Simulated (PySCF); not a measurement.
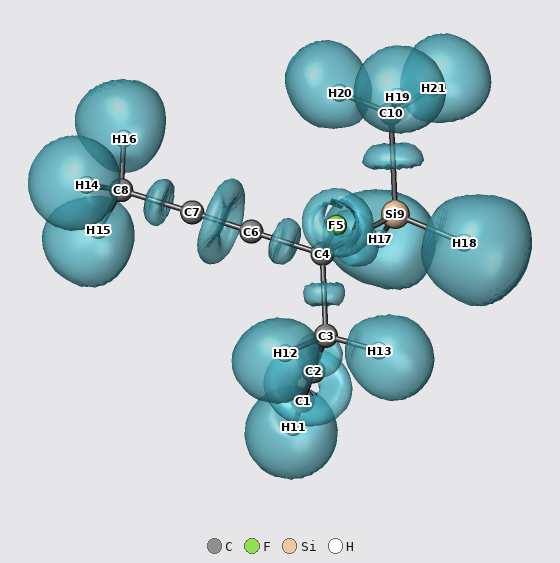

The picture shows: C$_{8}$H$_{11}$FSi (SMILES C#CC[C@](F)(C#CC)[SiH2]C). Isosurface of the electron localisation function at 0.85 (cyan), seen across its widest extent. Only the valence region is drawn (cores and ρ < 0.01 e/Å³ removed).

Geometry: GFN2-xTB.

Computed with PBE0/pcSseg-1, SCF density, gas phase, non-relativistic (PySCF).

```xyz
21

C    -2.0430   -2.5946    0.2431
C    -1.4441   -1.9799   -0.5906
C    -0.7097   -1.2481   -1.5972
C    -0.0719    0.0219   -1.0162
F     0.5936    0.6575   -2.0890
C     0.9037   -0.3185   -0.0055
C     1.7366   -0.5897    0.8142
C     2.7132   -0.9310    1.8238
Si   -1.3599    1.3053   -0.3445
C    -0.4030    2.8826    0.0766
H    -2.5716   -3.1375    0.9679
H     0.0778   -1.8897   -2.0079
H    -1.3832   -0.9638   -2.4110
H     3.6733   -1.1458    1.3553
H     2.3825   -1.8130    2.3720
H     2.8375   -0.1041    2.5230
H    -2.0066    0.7120    0.8277
H    -2.3205    1.5311   -1.4309
H     0.1482    3.2482   -0.7856
H     0.3141    2.7042    0.8734
H    -1.0761    3.6699    0.4012
```

**What do the ELF domains correspond to?**

The surface consists of six regions between bonded C–C atoms (shared pairs), two regions between bonded C–Si atoms (shared pairs), eleven regions around hydrogen nuclei and one region wrapped around F (its lone pairs, merged into a ring or cap).

Values along some short contacts:
C–C (1.20 Å): the ELF peaks at about 0.85 between the atoms; a short, multiple covalent bond. C–F (1.41 Å): the ELF peaks at about 0.80 between the atoms: a shared but strongly polarised pair.

The PBE0/pcSseg-1 NMR shielding run behind this (21 atoms in its input) took 2 min of wall time on one thread of Arm Neoverse N1, with a peak memory of 1.1 GiB. The host was shared with other jobs, which can slow a run.
